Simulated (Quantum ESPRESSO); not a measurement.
# Band structure of MgI₂

A single layer of MgI₂ with a hexagonal cell, 3.4 Å from its lowest to its highest nuclei, with a = 4.208 Å in the plane. The bands below were calculated in Quantum ESPRESSO with the PBE functional and spin–orbit coupling (a plane-wave cutoff of 1034 eV). Dots are the computed points. Zero is the top of the valence band.

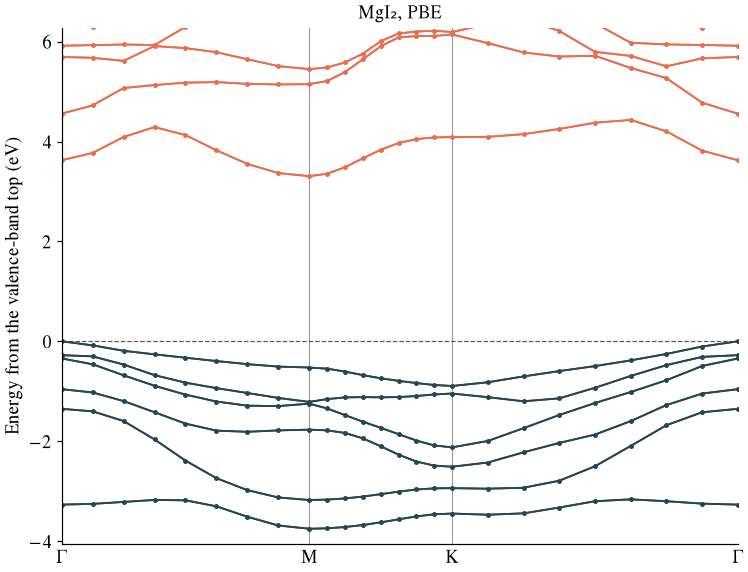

On the lines shown, the highest filled state is at Γ, the lowest empty one at M. The gap between them is 3.31 eV and indirect; the smallest vertical gap is 3.63 eV, at Γ. The uppermost set of filled bands, six in number, spans 3.8 eV on these lines. Gaps from PBE tend to fall short of measured ones, often by a third or more.

Wall times in the study that this comes from, which may hold more runs than are used here (Quantum ESPRESSO's pw.x, PBE, spin-orbit, MgI2, 3 atoms, cutoff 76 Ry), all on 4 MPI ranks of Arm Neoverse V1, shared host:

| run | k-mesh | wall time |
| --- | --- | --- |
| SCF | 9×9×1 | 2.4 min |
| bands at fixed density | – | 1.7 min |

Each time is that of one step. Some steps read the files of earlier runs, which need not all be listed here.

[This study's Quantum ESPRESSO runs used version 7.5.]
